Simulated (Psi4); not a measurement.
## Single-point calculation, with input and output: CH2NOSn (part 1 of 2)

CH2NOSn, multiplicity 2, computed with PBE0/def2-TZVP, UKS, dispersion D4, core potentials def2 (Psi4 1.11).

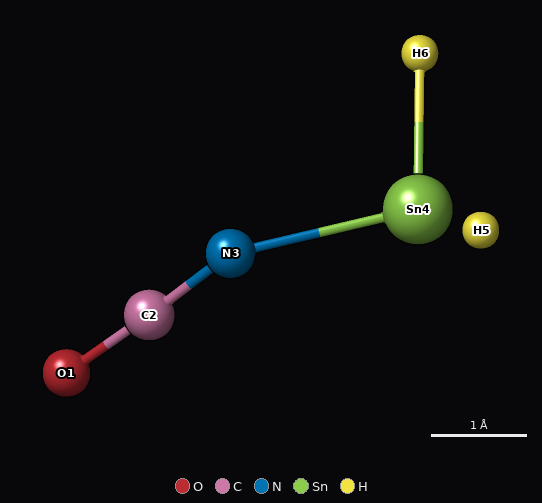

*The structure (ball-and-stick view, seen at a tilt; atoms are numbered from 1 in the order of the input). Sticks mark near contacts.*

Bond lengths as drawn: C–N 1.20 Å, C–O 1.17 Å, H–Sn 1.72 Å and N–Sn 2.03 Å.

**Input file (ch2nosn.in)**
```
memory 1600 MB

molecule {
  0 2
  O      1.392116    -2.361628     1.652683
  C      0.891216    -1.433128     1.149983
  N      0.430416    -0.449128     0.640983
  Sn    -1.246684     0.294572    -0.224317
  H     -0.474600     1.299100    -2.067100
  H     -1.841284     1.427172     0.927883
  symmetry c1
}

set {
  basis     def2-TZVP
  reference uks
}

set reference uhf
set stability_analysis follow
set max_attempts 5
energy('scf')
set reference uks
set stability_analysis none
set guess read
set guess_mix false

E, wfn = energy('pbe0-d4', return_wfn=True)
```

Run on 1 thread of Intel Xeon @ 2.50GHz (Skylake/Cascade Lake), 189 GiB of memory available, shared host.

Launch command:
```bash
psi4 -i ch2nosn.in -o ch2nosn.out -n 1
```

**What the program printed**
```
Psi4 1.11 release

   => Loading Basis Set <=

    Name: DEF2-TZVP
    Role: ORBITAL
    Keyword: BASIS

    !!!  WARNING: ECP capability is in beta. Please check occupations closely.  !!!

         ---------------------------------------------------------
                                   SCF
                              UHF Reference
                        1 Threads,   1525 MiB Core
         ---------------------------------------------------------

  ==> Geometry <==

    Molecular point group: c1
    Full point group: C1

    Geometry (in Angstrom), charge = 0, multiplicity = 2:

       Center              X                  Y                   Z               Mass
    ------------   -----------------  -----------------  -----------------  -----------------
         O            2.080430480915    -2.220132765038     1.523556868877    15.994914619570
         C            1.579530480915    -1.291632765038     1.020856868877    12.000000000000
         N            1.118730480915    -0.307632765038     0.511856868877    14.003074004430
         SN          -0.558369519085     0.436067234962    -0.353443131123   119.902201630000
         H            0.213714480915     1.440595234962    -2.196226131123     1.007825032230
         H           -1.152969519085     1.568667234962     0.798756868877     1.007825032230

  Running in c1 symmetry.

  Rotational constants: A =      1.40919  B =      0.04828  C =      0.04782 [cm^-1]
  Rotational constants: A =  42246.47554  B =   1447.48477  C =   1433.70252 [MHz]
  Nuclear repulsion =  155.524930531524546

  Charge       = 0
  Multiplicity = 2
  Electrons    = 45
  Nalpha       = 23
  Nbeta        = 22

  ==> Algorithm <==

  SCF Algorithm Type is DF.
  DIIS enabled.
  MOM disabled.
  Fractional occupation disabled.
  Guess Type is SAD.
  Energy threshold   = 1.00e-06
  Density threshold  = 1.00e-06
  Integral threshold = 1.00e-12

  ==> Primary Basis <==

  Basis Set: DEF2-TZVP
    Blend: DEF2-TZVP
    Number of shells: 57
    Number of basis functions: 155
    Number of Cartesian functions: 179
    Spherical Harmonics?: true
    Max angular momentum: 3

  Core potential: DEF2-TZVP
    Number of shells: 4
    Number of ECP primitives: 18
    Number of ECP core electrons: 28
    Max angular momentum: 3

   => Loading Basis Set <=

    Name: (DEF2-TZVP AUX)
    Role: JKFIT
    Keyword: DF_BASIS_SCF

  ==> Integral Setup <==

  DFHelper Memory: AOs need 0.089 GiB; user supplied 1.118 GiB.
  SCF_SUBTYPE=INCORE selected. In-core MEM_DF algorithm will be used.
  Using in-core AOs.

  ==> MemDFJK: Density-Fitted J/K Matrices <==

    J tasked:                   Yes
    K tasked:                   Yes
    wK tasked:                   No
    Memory [MiB]:              1144
    Algorithm:                 Core
    Schwarz Cutoff:           1E-12
    Mask sparsity (%):       5.7607
    Fitting Condition:        1E-10

   => Auxiliary Basis Set <=

  Basis Set: (DEF2-TZVP AUX)
    Blend: DEF2-UNIVERSAL-JKFIT
    Number of shells: 133
    Number of basis functions: 483
    Number of Cartesian functions: 624
    Spherical Harmonics?: true
    Max angular momentum: 5

  Minimum eigenvalue in the overlap matrix is 1.8436781659E-04.
  Reciprocal condition number of the overlap matrix is 3.0484674932E-05.
    Using symmetric orthogonalization.

  ==> Pre-Iterations <==

  SCF Guess: Superposition of Atomic Densities via on-the-fly atomic UHF (no occupation information).

 WARNING: Atomic UHF is not converging! Try casting from a smaller basis or call Rob at CCMST.
   -------------------------
    Irrep   Nso     Nmo
   -------------------------
     A        155     155
   -------------------------
    Total     155     155
   -------------------------

  ==> Iterations <==

                           Total Energy        Delta E     RMS |[F,P]|

   @DF-UHF iter SAD:  -379.42118160962968   -3.79421e+02   0.00000e+00
   @DF-UHF iter   1:  -381.54538291228948   -2.12420e+00   4.33630e-03 DIIS/ADIIS
   @DF-UHF iter   2:  -381.64123156271899   -9.58487e-02   2.98849e-03 DIIS/ADIIS
   @DF-UHF iter   3:  -381.72125108391117   -8.00195e-02   4.12134e-04 DIIS/ADIIS
   @DF-UHF iter   4:  -381.72364854384023   -2.39746e-03   1.81258e-04 DIIS/ADIIS
   @DF-UHF iter   5:  -381.72456566450745   -9.17121e-04   8.61842e-05 DIIS
   @DF-UHF iter   6:  -381.72495533727226   -3.89673e-04   6.02658e-05 DIIS
   @DF-UHF iter   7:  -381.72536895010973   -4.13613e-04   4.76258e-05 DIIS
   @DF-UHF iter   8:  -381.72584244977560   -4.73500e-04   3.56235e-05 DIIS
   @DF-UHF iter   9:  -381.72627065165926   -4.28202e-04   1.75750e-05 DIIS
   @DF-UHF iter  10:  -381.72633208506636   -6.14334e-05   8.87424e-06 DIIS
   @DF-UHF iter  11:  -381.72634464911766   -1.25641e-05   4.36293e-06 DIIS
   @DF-UHF iter  12:  -381.72634792504061   -3.27592e-06   2.22311e-06 DIIS
   @DF-UHF iter  13:  -381.72634836482632   -4.39786e-07   1.17814e-06 DIIS
   @DF-UHF iter  14:  -381.72634853190561   -1.67079e-07   4.43395e-07 DIIS
  Energy and wave function converged.

    Wavefunction stable under totally symmetric rotations.
    Lowest totally symmetric eigenvalue: 0.061867
    Lowest UHF->UHF stability eigenvalues:
       A 0.061867

    Stability analysis over.

  ==> Post-Iterations <==

   @Spin Contamination Metric:   1.080638377E-01
   @S^2 Expected:                7.500000000E-01
   @S^2 Observed:                8.580638377E-01
   @S   Expected:                5.000000000E-01
   @S   Observed:                5.000000000E-01

    Orbital Energies [Eh]
    ---------------------

    Alpha Occupied:

       1A    -20.593790     2A    -15.571434     3A    -11.384930
       4A     -5.905499     5A     -4.097981     6A     -4.092632
       7A     -4.089472     8A     -1.450586     9A     -1.369924
      10A     -1.361965    11A     -1.359627    12A     -1.357040
      13A     -1.354521    14A     -1.227806    15A     -0.758256
      16A     -0.706827    17A     -0.637325    18A     -0.635149
      19A     -0.572376    20A     -0.478839    21A     -0.460325
      22A     -0.430759    23A     -0.351330

    Alpha Virtual:

      24A      0.046026    25A      0.064804    26A      0.107640
      27A      0.153330    28A      0.164339    29A      0.174440
      30A      0.205289    31A      0.217918    32A      0.238490
      33A      0.277381    34A      0.287068    35A      0.295367
      36A      0.309013    37A      0.341005    38A      0.377070
      39A      0.401414    40A      0.423629    41A      0.440679
      42A      0.493492    43A      0.515785    44A      0.562488
      45A      0.590004    46A      0.613348    47A      0.638436
      48A      0.706801    49A      0.741302    50A      0.755009
      51A      0.761033    52A      0.802694    53A      0.849618
      54A      0.854897    55A      0.868855    56A      0.879824
      57A      0.884429    58A      0.911392    59A      0.960291
      60A      0.989445    61A      1.022010    62A      1.078356
      63A      1.104095    64A      1.181711    65A      1.240180
      66A      1.250505    67A      1.281908    68A      1.303932
      69A      1.325940    70A      1.339248    71A      1.380541
      72A      1.474284    73A      1.535061    74A      1.543135
      75A      1.592887    76A      1.675981    77A      1.683259
      78A      1.726776    79A      1.750319    80A      1.805361
      81A      1.858440    82A      1.871892    83A      1.900432
      84A      1.958338    85A      1.975158    86A      1.976282
      87A      2.056570    88A      2.121161    89A      2.300540
      90A      2.305901    91A      2.398477    92A      2.441252
      93A      2.550457    94A      2.575944    95A      2.593482
      96A      2.609653    97A      2.617745    98A      2.661655
      99A      2.689879   100A      2.727632   101A      2.783116
     102A      2.825484   103A      2.861832   104A      2.891825
     105A      2.892430   106A      3.002768   107A      3.042820
     108A      3.165369   109A      3.203120   110A      3.229648
     111A      3.241986   112A      3.247041   113A      3.279070
     114A      3.412062   115A      3.516074   116A      3.560994
     117A      3.665853   118A      3.857641   119A      3.932544
     120A      3.995671   121A      4.077897   122A      4.322265
     123A      4.329371   124A      4.743308   125A      4.798200
     126A      4.830497   127A      5.048218   128A      5.068854
     129A      5.123408   130A      5.443176   131A      5.493333
     132A      5.589044   133A      5.589055   134A      5.819638
     135A      5.925174   136A      5.972237   137A      6.098320
     138A      6.101893   139A      6.265213   140A      6.823966
     141A      6.825409   142A      7.029336   143A      7.057144
     144A      7.364402   145A      7.366588   146A      7.629803
     147A      7.776889   148A     24.909577   149A     33.672222
     150A     36.874121   151A     37.363059   152A     37.465498
     153A     37.682792   154A     45.730838   155A    114.035114

    Beta Occupied:

       1A    -20.592956     2A    -15.570773     3A    -11.384934
       4A     -5.902545     5A     -4.094246     6A     -4.092135
       7A     -4.088368     8A     -1.448966     9A     -1.367874
      10A     -1.358943    11A     -1.357546    12A     -1.354451
      13A     -1.352874    14A     -1.223835    15A     -0.751487
      16A     -0.701753    17A     -0.636558    18A     -0.629442
      19A     -0.546766    20A     -0.450081    21A     -0.441492
      22A     -0.374932

    Beta Virtual:

      23A     -0.023076    24A      0.069458    25A      0.088893
      26A      0.116913    27A      0.165811    28A      0.174833
      29A      0.177514    30A      0.219733    31A      0.229316
      32A      0.242573    33A      0.285982    34A      0.291272
      35A      0.308773    36A      0.319334    37A      0.357927
      38A      0.387344    39A      0.404802    40A      0.447330
      41A      0.457195    42A      0.510983    43A      0.530422
      44A      0.564774    45A      0.592456    46A      0.616946
      47A      0.641761    48A      0.709995    49A      0.744184
      50A      0.756248    51A      0.764262    52A      0.803542
      53A      0.858128    54A      0.869756    55A      0.878477
      56A      0.885519    57A      0.903127    58A      0.921005
      59A      0.970840    60A      0.996349    61A      1.023577
      62A      1.089916    63A      1.113835    64A      1.190708
      65A      1.246010    66A      1.254455    67A      1.288551
      68A      1.306480    69A      1.337531    70A      1.345819
      71A      1.389495    72A      1.481906    73A      1.537726
      74A      1.546510    75A      1.593830    76A      1.684238
      77A      1.689456    78A      1.739257    79A      1.797067
      80A      1.846251    81A      1.860518    82A      1.875562
      83A      1.914584    84A      1.964063    85A      1.977978
      86A      1.985968    87A      2.085519    88A      2.124463
      89A      2.302017    90A      2.306295    91A      2.401401
      92A      2.447153    93A      2.555630    94A      2.579988
      95A      2.598192    96A      2.612560    97A      2.631892
      98A      2.673828    99A      2.697409   100A      2.729717
     101A      2.785637   102A      2.829971   103A      2.877326
     104A      2.892375   105A      2.894006   106A      3.010847
     107A      3.048884   108A      3.166695   109A      3.204997
     110A      3.229974   111A      3.242711   112A      3.247385
     113A      3.281305   114A      3.412726   115A      3.516307
     116A      3.562983   117A      3.666625   118A      3.862973
     119A      3.933176   120A      3.995656   121A      4.079180
     122A      4.323269   123A      4.330465   124A      4.743909
     125A      4.799078   126A      4.831379   127A      5.050029
     128A      5.070981   129A      5.123674   130A      5.443162
     131A      5.494174   132A      5.590008   133A      5.590020
     134A      5.819727   135A      5.926906   136A      5.972922
     137A      6.098951   138A      6.102539   139A      6.265592
     140A      6.825779   141A      6.827215   142A      7.029434
     143A      7.058196   144A      7.364553   145A      7.368050
     146A      7.630346   147A      7.777234   148A     24.909568
     149A     33.672494   150A     36.874991   151A     37.364831
     152A     37.466354   153A     37.683649   154A     45.731276
     155A    114.035217

    Final Occupation by Irrep:
              A
    DOCC [    22 ]
    SOCC [     1 ]
    NA   [    23 ]
    NB   [    22 ]

  @DF-UHF Final Energy:  -381.72634853190561

   => Energetics <=

    Nuclear Repulsion Energy =            155.5249305315245465
    One-Electron Energy =                -914.5313543528011451
    Two-Electron Energy =                 377.2800752893709841
    Total Energy =                       -381.7263485319056144

  UHF NO Occupations:
  HONO-2 :   21  A 1.9985912
  HONO-1 :   22  A 1.9465716
  HONO-0 :   23  A 1.0000000
  LUNO+0 :   24  A 0.0534284
  LUNO+1 :   25  A 0.0014088
  LUNO+2 :   26  A 0.0003585
  LUNO+3 :   27  A 0.0000906

Computation Completed

Properties will be evaluated at   0.000000,   0.000000,   0.000000 [a0]

Properties computed using the SCF density matrix

 Multipole Moments:

 ------------------------------------------------------------------------------------
     Multipole            Electronic (a.u.)      Nuclear  (a.u.)        Total (a.u.)
 ------------------------------------------------------------------------------------

 L = 1.  Multiply by 2.5417464519 to convert [e a0] to [Debye]
 Dipole X            :        -40.3793838           39.1709152           -1.2084686
 Dipole Y            :         28.9798521          -28.4621978            0.5176543
 Dipole Z            :        -24.4184586           24.0436962           -0.3747624
 Magnitude           :                                                    1.3670439

 ------------------------------------------------------------------------------------

	total time  =         14 seconds =       0.23 minutes

   => Loading Basis Set <=

    Name: DEF2-TZVP
    Role: ORBITAL
    Keyword: BASIS

    !!!  WARNING: ECP capability is in beta. Please check occupations closely.  !!!

   => PBE0-D4(BJ,EEQ)ATM: Empirical Dispersion <=

        a1 =       0.400856
        a2 =       5.029288
       alp =      16.000000
        s6 =       1.000000
        s8 =       1.200655
        s9 =       1.000000
        ga =       3.000000
        gc =       2.000000
        wf =       6.000000
```

Run time: the Psi4 run behind this (6 atoms in its input) took 45 s (wall time) on one thread of Intel Xeon at 2.5 GHz (Skylake/Cascade Lake). The machine was shared, so the time is rough.
